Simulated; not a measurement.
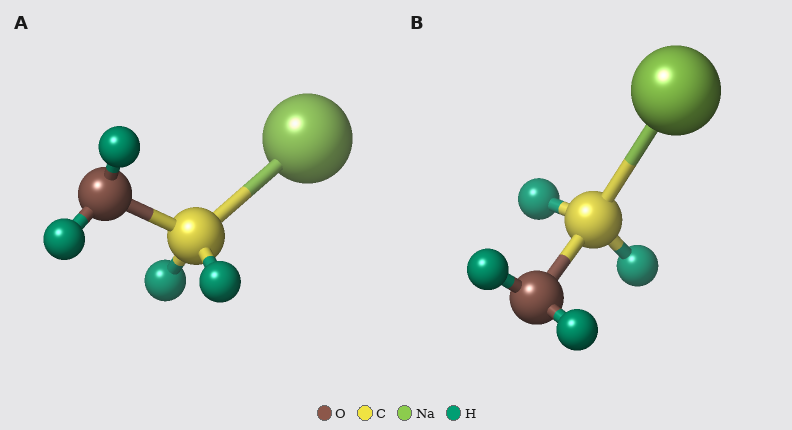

2 stationary structures of one formula. The species has charge +1 and is a spin singlet. Geometries: PBE0-D4/def2-TZVP. Electronic energies: RHF-CCSD(T) (frozen core)/def2-TZVPP, without zero-point energy. No frequency run is at hand to confirm each as a minimum.

> Which is lowest in energy, and by how much?

A is lowest (C1); B lies 9.4 kJ/mol above it (Cs).

Give E(B) − E(A) in kJ/mol at these levels too: PBE0-D4/def2-TZVP; B3LYP-D4/def2-TZVPP; PBE-D4/def2-TZVPP; PBE0-D4/def2-TZVPP; r2SCAN-D4/def2-TZVPP; RHF-CCSD(T) (frozen core)/def2-TZVPP; ωB97M-V/def2-TZVPP.

```
                               level  E(B) − E(A) (kJ/mol)
                   PBE0-D4/def2-TZVP                 +10.5
                 B3LYP-D4/def2-TZVPP                  +9.5
                   PBE-D4/def2-TZVPP                  +8.9
                  PBE0-D4/def2-TZVPP                 +10.3
                r2SCAN-D4/def2-TZVPP                  +8.8
RHF-CCSD(T) (frozen core)/def2-TZVPP                  +9.4
                  ωB97M-V/def2-TZVPP                  +9.7
```

Time and hardware: 14 timed runs behind this (inputs of 7 atoms) needed 1.6 to 29 s of wall time each (median 3.3 s), on 2 threads of Arm Neoverse V1. The hosts were shared with other jobs. The program was a development build.
